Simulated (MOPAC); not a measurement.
**Run report: Al₂SiH₄ClF (charge +1), geometry relaxation (part 1 of 4)**

The run: geometry relaxation of Al₂SiH₄ClF, charge +1, multiplicity 2. Method and program: MNDOD, unrestricted (MOPAC 23.2.5).

The geometry was optimised with MNDOD.

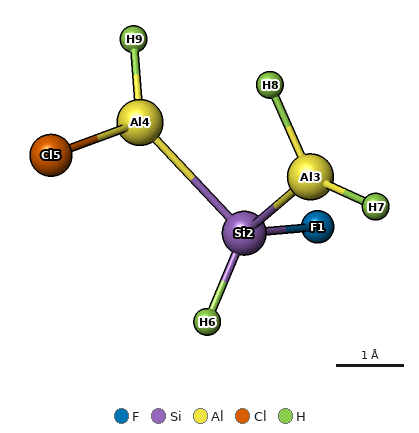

Fig. 1: The input geometry (ball-and-stick view, seen at a tilt; atoms are numbered from 1 in the order of the input). Sticks mark near contacts. Bond lengths as drawn: Al–Cl 2.12 Å, Al–H 1.44 to 1.50 Å, Al–Si 2.28 to 2.29 Å, F–Si 1.70 Å and H–Si 1.44 Å.

### Summary

| quantity | value |
| --- | --- |
| outcome | converged |
| total energy | −36.016477 hartree |
| dispersion energy | 0.000000 hartree |
| heat of formation | 68.91 kcal/mol |
| basis functions | 44 |
| largest force | 0.001 eV/Å |
| ⟨S²⟩ | 0.756 |
| hardware | 1 thread of Arm Neoverse N1, 16 GiB of memory available, shared host |
| wall time | 2.4 s |
| peak memory | 0.073 GiB |

MOPAC's energies along a path are heats of formation.

### Input (al2clfh4si.mop)
```
MNDOD GNORM=0.05 CYCLES=300 CHARGE=1 DISP UHF AUX(PRECISION=9) THREADS=1
job Al2ClFH4Si

F -0.240792 1 -1.447860 1 2.228977 1
Si -0.016324 1 -0.128473 1 1.176586 1
Al 1.673623 1 -0.612320 1 -0.283633 1
Al -1.386270 1 0.042039 1 -0.641121 1
Cl -1.000695 1 1.866756 1 -1.639234 1
H 0.063826 1 1.076549 1 1.955061 1
H 3.111646 1 -0.658152 1 -0.245676 1
H 0.885920 1 -1.004747 1 -1.501154 1
H -2.336457 1 -0.919829 1 -1.144087 1
```

Launched with:
```bash
mopac al2clfh4si.mop
```

### The program's output
```
MOPAC v23.2.5
MNDOD CALCULATION RESULTS

 *  MNDOD      - The MNDOD Hamiltonian to be used
 *  UHF        - UNRESTRICTED HARTREE-FOCK CALCULATION
 *
 *
 *
 *                 CHARGE ON SYSTEM = +1
 *
 *
 *
 *  THREADS=1  - MULTI-THREADING NOT USED
 *  CYCLES=    - DO A MAXIMUM OF 300 STEPS
 *  GNORM      - EXIT WHEN GRADIENT NORM DROPS BELOW 0.050
 *  AUX        - OUTPUT AUXILIARY INFORMATION
 *  DISP       - PRINT DISPERSION AND HYDROGEN BOND ENERGIES
MNDOD GNORM=0.05 CYCLES=300 CHARGE=1 DISP UHF AUX(PRECISION=9) THREADS=1
 job Al2ClFH4Si

   ATOM   CHEMICAL          X               Y               Z
  NUMBER   SYMBOL      (ANGSTROMS)     (ANGSTROMS)     (ANGSTROMS)

     1       F         -0.24079200  *  -1.44786000  *   2.22897700  *
     2      Si         -0.01632400  *  -0.12847300  *   1.17658600  *
     3      Al          1.67362300  *  -0.61232000  *  -0.28363300  *
     4      Al         -1.38627000  *   0.04203900  *  -0.64112100  *
     5      Cl         -1.00069500  *   1.86675600  *  -1.63923400  *
     6       H          0.06382600  *   1.07654900  *   1.95506100  *
     7       H          3.11164600  *  -0.65815200  *  -0.24567600  *
     8       H          0.88592000  *  -1.00474700  *  -1.50115400  *
     9       H         -2.33645700  *  -0.91982900  *  -1.14408700  *

          CARTESIAN COORDINATES

    NO.       ATOM           X           Y           Z

     1         F         -0.2408     -1.4479      2.2290
     2        Si         -0.0163     -0.1285      1.1766
     3        Al          1.6736     -0.6123     -0.2836
     4        Al         -1.3863      0.0420     -0.6411
     5        Cl         -1.0007      1.8668     -1.6392
     6         H          0.0638      1.0765      1.9551
     7         H          3.1116     -0.6582     -0.2457
     8         H          0.8859     -1.0047     -1.5012
     9         H         -2.3365     -0.9198     -1.1441

           Empirical Formula: H4 F Si Al2 Cl  =     9 atoms

      MOLECULAR POINT GROUP   :   C1

          UHF CALCULATION, NO. OF ALPHA ELECTRONS =   14
                           NO. OF BETA  ELECTRONS =   13

          Geometry optimization using EF

          DIAGONAL MATRIX USED AS START HESSIAN
```

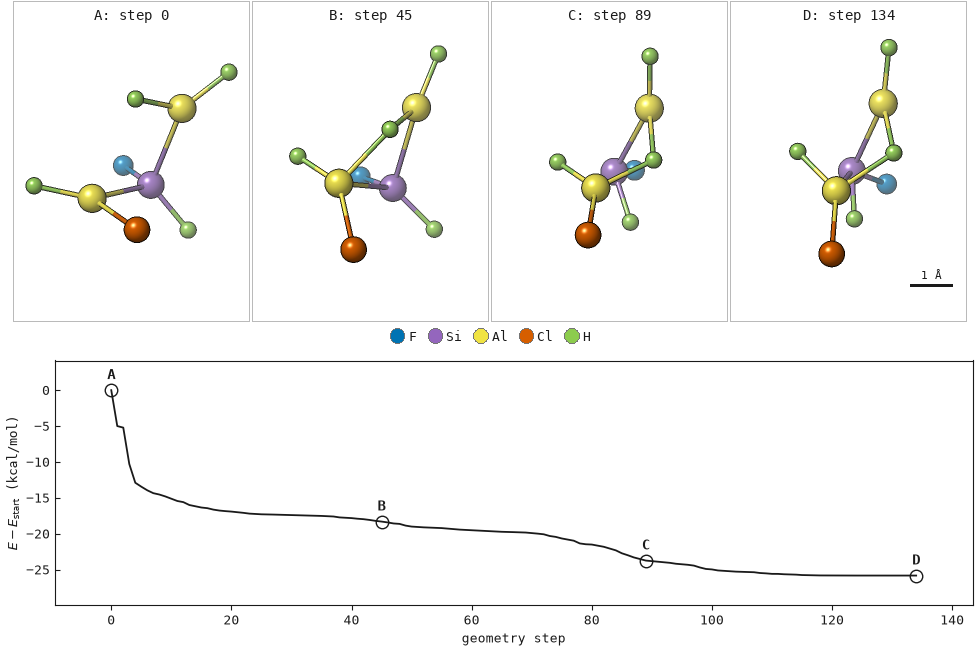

Fig. 2: Frames of the relaxation (ball-and-stick view, seen at a tilt) above the curves, on which the letters mark them (steps are counted from 0).

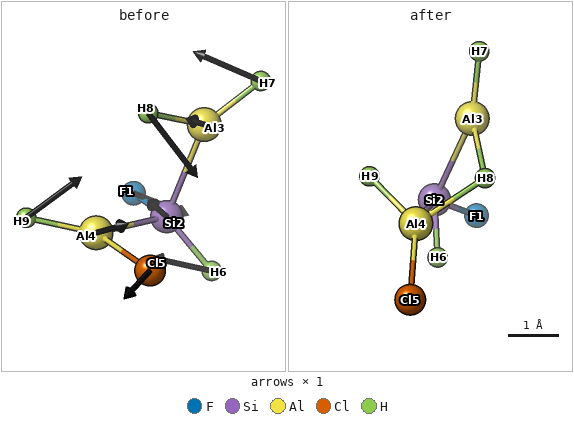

Fig. 3: Before (left) and after (right) the relaxation, at one scale (ball-and-stick view, seen at a tilt). The black arrows give the displacements, at true length. The largest move after the best rigid fit is that of H8, 1.65 Å. Largest moves by element: H 1.65 Å, F 1.33 Å, Al 0.92 Å, Cl 0.85 Å, Si 0.82 Å. Distances before and after: Al4–H8 2.645 → 1.689 Å, Si2–Al4 2.283 → 3.079 Å, Al3–H8 1.502 → 1.809 Å, Al4–Cl5 2.115 → 2.028 Å. New bonds form: Al4–H8 (2.65 → 1.69 Å). Bonds break: Si2–Al4 (2.28 → 3.08 Å). Among the angles that change: Al4–Si2–H6 113.7° → 42.3°, Si2–Al4–H9 128.5° → 62.9°, F1–Si2–Al4 118.1° → 148.8°. Over 134 geometry steps the energy falls by 25.8 kcal/mol. The largest force component goes from 3.3 to 0.0013 eV/Å. (Atoms are counted from 1 in the order of the input.)

```
 CYCLE:     1 TIME:   0.031 TIME LEFT:  2.00D  GRAD.:   121.747 HEAT:  94.73182
 CYCLE:     2 TIME:   0.016 TIME LEFT:  2.00D  GRAD.:   152.512 HEAT:  89.73094
 CYCLE:     3 TIME:   0.016 TIME LEFT:  2.00D  GRAD.:   137.136 HEAT:  89.51273
 CYCLE:     4 TIME:   0.016 TIME LEFT:  2.00D  GRAD.:    72.274 HEAT:  84.44662
 CYCLE:     5 TIME:   0.016 TIME LEFT:  2.00D  GRAD.:    24.214 HEAT:  81.83471
 CYCLE:     6 TIME:   0.008 TIME LEFT:  2.00D  GRAD.:    14.486 HEAT:  81.28684
 CYCLE:     7 TIME:   0.016 TIME LEFT:  2.00D  GRAD.:    17.300 HEAT:  80.78100
 CYCLE:     8 TIME:   0.016 TIME LEFT:  2.00D  GRAD.:    15.484 HEAT:  80.38185
 CYCLE:     9 TIME:   0.008 TIME LEFT:  2.00D  GRAD.:     9.798 HEAT:  80.19469
 CYCLE:    10 TIME:   0.016 TIME LEFT:  2.00D  GRAD.:    13.173 HEAT:  79.92787
[... 115 lines of further cycles ...]
 CYCLE:   126 TIME:   0.016 TIME LEFT:  2.00D  GRAD.:     0.559 HEAT:  68.90624
 CYCLE:   127 TIME:   0.016 TIME LEFT:  2.00D  GRAD.:     0.299 HEAT:  68.90580
 CYCLE:   128 TIME:   0.016 TIME LEFT:  2.00D  GRAD.:     0.222 HEAT:  68.90565
 CYCLE:   129 TIME:   0.008 TIME LEFT:  2.00D  GRAD.:     0.151 HEAT:  68.90556
 CYCLE:   130 TIME:   0.016 TIME LEFT:  2.00D  GRAD.:     0.164 HEAT:  68.90546
 CYCLE:   131 TIME:   0.016 TIME LEFT:  2.00D  GRAD.:     0.121 HEAT:  68.90542
 CYCLE:   132 TIME:   0.008 TIME LEFT:  2.00D  GRAD.:     0.291 HEAT:  68.90553
 CYCLE:   133 TIME:   0.016 TIME LEFT:  2.00D  GRAD.:     0.052 HEAT:  68.90540
 CYCLE:   134 TIME:   0.016 TIME LEFT:  2.00D  GRAD.:     0.280 HEAT:  68.90570
 CYCLE:   135 TIME:   0.016 TIME LEFT:  2.00D  GRAD.:     0.046 HEAT:  68.90542

     GRADIENT =  0.04557 IS LESS THAN CUTOFF =  0.05000

 -------------------------------------------------------------------------------
 MNDOD GNORM=0.05 CYCLES=300 CHARGE=1 DISP UHF AUX(PRECISION=9) THREADS=1
 job Al2ClFH4Si

     GEOMETRY OPTIMISED USING EIGENVECTOR FOLLOWING (EF).
     SCF FIELD WAS ACHIEVED

                              MNDOD CALCULATION

          FINAL HEAT OF FORMATION =         68.90542 KCAL/MOL =     288.30026 KJ/MOL

          TOTAL ENERGY            =     -22601.12406 KCAL/MOL = ELECTRONIC ENERGY + CORE-CORE REPULSION
          ENERGY OF ATOMS         =      22670.02948 KCAL/MOL
                              SUM =         68.90542 KCAL/MOL
          DISPERSION ENERGY       =          0.00000 KCAL/MOL
                              SUM =         68.90542 KCAL/MOL = FINAL HEAT OF FORMATION

          TOTAL ENERGY            =       -980.05828 EV
          ELECTRONIC ENERGY       =      -2354.53189 EV
          CORE-CORE REPULSION     =       1374.47361 EV
          COSMO AREA              =        167.75 SQUARE ANGSTROMS
          COSMO VOLUME            =        171.07 CUBIC ANGSTROMS

          GRADIENT NORM           =          0.04557          =       0.01519 PER ATOM
          IONIZATION POTENTIAL    =         13.332955 EV
          ALPHA SOMO LUMO (EV)    =        -13.333 -5.442
          BETA  SOMO LUMO (EV)    =        -16.077 -6.097
          NO. OF ALPHA ELECTRONS  =         14
          NO. OF BETA  ELECTRONS  =         13
          MOLECULAR WEIGHT        =        140.5316         POINT GROUP:  C1

          MOLECULAR DIMENSIONS (Angstroms)

            Atom       Atom       Distance
           Cl     5    F     1     6.13452
            H     7    H     6     4.28526
            H     8    H     9     2.30611

          SCF CALCULATIONS        =        146

          WALL-CLOCK TIME         =      2.023 SECONDS
          COMPUTATION TIME        =      1.833 SECONDS

   ATOM   CHEMICAL          X               Y               Z
  NUMBER   SYMBOL      (ANGSTROMS)     (ANGSTROMS)     (ANGSTROMS)

     1       F          0.26152866  *  -0.83385121  *   3.06073557  *
     2      Si         -0.17266594  *  -0.91593417  *   1.45376360  *
     3      Al          1.47091694  *  -1.06575008  *  -0.14141229  *
     4      Al         -0.67887269  *   0.53236416  *  -1.21574125  *
     5      Cl         -1.67181751  *   2.14545160  *  -1.94109134  *
     6       H         -0.80936245  *   0.36847674  *   0.98515011  *
     7       H          2.42300722  *  -1.79340626  *  -0.89359355  *
     8       H          0.97452363  *   0.51245836  *  -0.87208917  *
     9       H         -0.84974351  *  -0.94646485  *  -1.20214167  *

                             CARTESIAN COORDINATES

   1    F        0.261528664    -0.833851214     3.060735574
   2   Si       -0.172665942    -0.915934169     1.453763599
   3   Al        1.470916937    -1.065750082    -0.141412291
   4   Al       -0.678872687     0.532364164    -1.215741251
   5   Cl       -1.671817515     2.145451596    -1.941091341
   6    H       -0.809362450     0.368476735     0.985150114
   7    H        2.423007218    -1.793406263    -0.893593551
   8    H        0.974523633     0.512458358    -0.872089172
   9    H       -0.849743510    -0.946464846    -1.202141674

           Empirical Formula: H4 F Si Al2 Cl  =     9 atoms

      MOLECULAR POINT GROUP   :   C1

          ALPHA EIGENVALUES
 -49.67294 -24.23063 -23.66861 -22.01917 -21.15671 -21.08140 -19.84199 -18.99907
 -18.00840 -17.79243 -16.93432 -16.60223 -16.36118 -13.33295  -5.44225  -4.97716
  -4.65782  -4.26631  -3.46116  -3.23077  -2.91376  -2.29023  -2.17147  -1.83229
   5.83367   6.67521   7.23020   7.44150   7.63175   7.98746   8.25722   8.52867
   8.94992   9.32271   9.33871   9.70159   9.76508   9.91560  11.15294  15.50245
  15.59021  15.62927  15.93865  15.94126

           BETA EIGENVALUES
 -49.51894 -24.04570 -23.42692 -21.92504 -21.04187 -20.83787 -19.65655 -18.90995
 -17.95397 -17.75498 -16.82887 -16.57747 -16.07692  -6.09652  -5.02636  -4.91734
  -4.58294  -3.95530  -3.35617  -3.08105  -2.61023  -2.27349  -1.81340  -1.60013
   6.27672   7.12831   7.43061   7.74173   7.95690   8.21299   8.49053   8.66547
   9.00922   9.41077   9.63795   9.78958   9.81610  10.08789  11.43484  15.50299
  15.59222  15.63163  15.94274  15.94525

              NET ATOMIC CHARGES AND DIPOLE CONTRIBUTIONS

  ATOM NO.   TYPE          CHARGE      No. of ELECS.   s-Pop       p-Pop       d-Pop
    1          F          -0.201752        7.2018     1.81837     5.38338
    2         Si           0.602604        3.3974     1.24966     1.82534     0.32240
    3         Al           0.755144        2.2449     0.96479     1.10971     0.17036
    4         Al           0.685038        2.3150     0.76303     1.24936     0.30257
    5         Cl           0.069205        6.9308     1.93858     4.98056     0.01165
    6          H          -0.233950        1.2340     1.23395
    7          H          -0.188861        1.1889     1.18886
    8          H          -0.267577        1.2676     1.26758
    9          H          -0.219850        1.2198     1.21985
 DIPOLE           X         Y         Z       TOTAL
 POINT-CHG.     1.380    -2.313    -1.534     3.100
 HYBRID         0.862     0.808     0.314     1.222
 SUM            2.242    -1.505    -1.219     2.963

          ATOMIC ORBITAL ELECTRON POPULATIONS

     Atom    s        px        py        pz      x^2-y^2     xz        z^2       yz        xy
    1  F   1.81837   1.86004   1.87741   1.64593
    2 Si   1.24966   0.64820   0.63159   0.54555   0.01867   0.09957   0.10330   0.08059   0.02026
    3 Al   0.96479   0.38116   0.27000   0.45854   0.03985   0.05351   0.01948   0.02605   0.03147
    4 Al   0.76303   0.40383   0.60389   0.24163   0.10960   0.03172   0.07274   0.04836   0.04015
    5 Cl   1.93858   1.70945   1.52890   1.74221   0.00267   0.00119   0.00162   0.00258   0.00359
    6  H   1.23395
    7  H   1.18886
    8  H   1.26758
    9  H   1.21985

                    (SZ)    =    0.500000
                    (S**2)  =    0.756250

          ATOMIC ORBITAL SPIN POPULATIONS

    Atom   Total    s     px     py     pz   x^2-y^2  xz     z^2    yz     xy
         Atomic
    1  F  0.0349  0.001  0.021  0.015 -0.001
    2 Si  0.7626  0.235  0.273  0.255 -0.006 -0.000  0.002  0.001  0.002  0.002
    3 Al  0.1451  0.064 -0.021  0.002  0.095 -0.000 -0.000  0.002  0.003  0.001
    4 Al  0.0008 -0.002  0.001  0.000  0.000 -0.000  0.001  0.000  0.000 -0.000
    5 Cl  0.0022  0.000  0.001  0.000  0.001  0.000 -0.000  0.000 -0.000  0.000
    6  H  0.0215  0.022
    7  H  0.0048  0.005
    8  H  0.0292  0.029
    9  H -0.0010 -0.001

 *                    *
 * JOB ENDED NORMALLY *
 *                    *

 TOTAL JOB TIME:             2.03 SECONDS

 == MOPAC DONE ==
```

### Trajectory as extended XYZ (Å, eV, eV/Å), 84 of the 135 frames kept, from step=0 to step=134
```
9
Properties=species:S:1:pos:R:3:forces:R:3 step=0 energy=4.10796
F    -0.2408   -1.4479    2.2290    0.1459   0.6502  -0.6579
Si   -0.0163   -0.1285    1.1766   -0.3449  -0.2432   3.2756
Al    1.6736   -0.6123   -0.2836    1.2707  -0.7303  -1.9887
Al   -1.3863    0.0420   -0.6411   -0.8338   0.9263  -2.5467
Cl   -1.0007    1.8668   -1.6392   -0.0106  -0.6986   0.7157
H     0.0638    1.0765    1.9551   -0.0330  -0.0760  -0.1325
H     3.1116   -0.6582   -0.2457   -0.3539   0.1790   0.4185
H     0.8859   -1.0047   -1.5012   -0.1500   0.1407   0.3906
H    -2.3365   -0.9198   -1.1441    0.3097  -0.1481   0.5254
9
Properties=species:S:1:pos:R:3:forces:R:3 step=2 energy=3.88164
F    -0.2462   -1.4923    2.3329    0.4546   2.6963  -1.9079
Si   -0.0237   -0.0764    1.3020   -0.2971  -3.6359   0.7197
Al    1.7148   -0.6353   -0.4051   -0.0055  -0.0166   0.7508
Al   -1.4105    0.0695   -0.8335    0.0645  -1.3148   0.8450
Cl   -1.0031    1.8443   -1.5827    0.4724   1.9514  -0.7745
H     0.0608    1.0999    1.9886   -0.0098   0.9238   0.7419
H     3.1011   -0.6421   -0.1898    0.1110   0.1058   0.1719
H     0.8774   -0.9975   -1.4733   -0.6684  -0.1260  -0.6946
H    -2.3255   -0.9385   -1.0865   -0.1217  -0.5840   0.1478
9
Properties=species:S:1:pos:R:3:forces:R:3 step=3 energy=3.66195
F    -0.2417   -1.4627    2.3187    0.1834   1.0119  -0.8559
Si   -0.0227   -0.1319    1.2773   -0.0533   0.1536   1.5647
Al    1.7132   -0.6343   -0.3826   -0.2275  -0.1833  -0.2238
Al   -1.4124    0.0290   -0.7846    0.6757   1.2997  -0.4656
Cl   -1.0021    1.9028   -1.6267   -0.0518  -0.6847   0.4270
H     0.0611    1.1402    2.0647   -0.1124  -1.1213  -0.7354
H     3.1021   -0.6363   -0.1682    0.0523   0.0930   0.1833
H     0.8651   -1.0009   -1.5201   -0.2171   0.0839   0.0179
H    -2.3274   -0.9595   -1.0532   -0.2493  -0.6527   0.0878
9
Properties=species:S:1:pos:R:3:forces:R:3 step=5 energy=3.52493
F    -0.2386   -1.4486    2.2948    0.0025   0.0380   0.0181
Si   -0.0216   -0.1220    1.2981    0.0890  -0.1294  -0.2840
Al    1.7020   -0.6443   -0.3880   -0.0009  -0.0896   0.0788
Al   -1.3973    0.0470   -0.8043    0.1257   0.0586  -0.0878
Cl   -1.0063    1.8880   -1.6090    0.0760   0.1034   0.0176
H     0.0565    1.0969    2.0153   -0.0431   0.0754   0.1059
H     3.1018   -0.6270   -0.1321   -0.1965   0.0614   0.0811
H     0.8560   -0.9942   -1.5204   -0.2412   0.0439  -0.1022
H    -2.3276   -0.9991   -1.0202    0.1884  -0.1617   0.1723
9
Properties=species:S:1:pos:R:3:forces:R:3 step=6 energy=3.50300
F    -0.2367   -1.4387    2.3044    0.0251   0.1728  -0.1779
Si   -0.0190   -0.1235    1.2836    0.0631  -0.2231   0.0463
Al    1.6992   -0.6539   -0.3901   -0.0093  -0.0538   0.1612
Al   -1.3930    0.0480   -0.8323    0.0400  -0.2673   0.1391
Cl   -1.0088    1.8920   -1.5927    0.0965   0.3425  -0.1409
H     0.0527    1.0896    2.0215   -0.0422   0.0323  -0.0151
H     3.0935   -0.6164   -0.0978   -0.2167   0.0295   0.0107
H     0.8440   -0.9865   -1.5244   -0.1939   0.0362  -0.1251
H    -2.3182   -1.0241   -0.9638    0.2373  -0.0691   0.1016
9
Properties=species:S:1:pos:R:3:forces:R:3 step=8 energy=3.47757
F    -0.2342   -1.4277    2.2971   -0.0360  -0.1138  -0.0069
Si   -0.0112   -0.1277    1.2685    0.0700   0.0367   0.0662
Al    1.6882   -0.6693   -0.3814   -0.0959  -0.0056   0.0421
Al   -1.3819    0.0372   -0.8507    0.0846   0.0415   0.0685
Cl   -1.0130    1.9128   -1.5871   -0.0181  -0.0947  -0.0209
H     0.0444    1.0811    2.0144   -0.0340   0.0767  -0.0504
H     3.0703   -0.5983   -0.0508   -0.1613  -0.0219  -0.0584
H     0.8199   -0.9676   -1.5361   -0.0770   0.0384  -0.0274
H    -2.2906   -1.0653   -0.8636    0.2677   0.0429  -0.0127
```
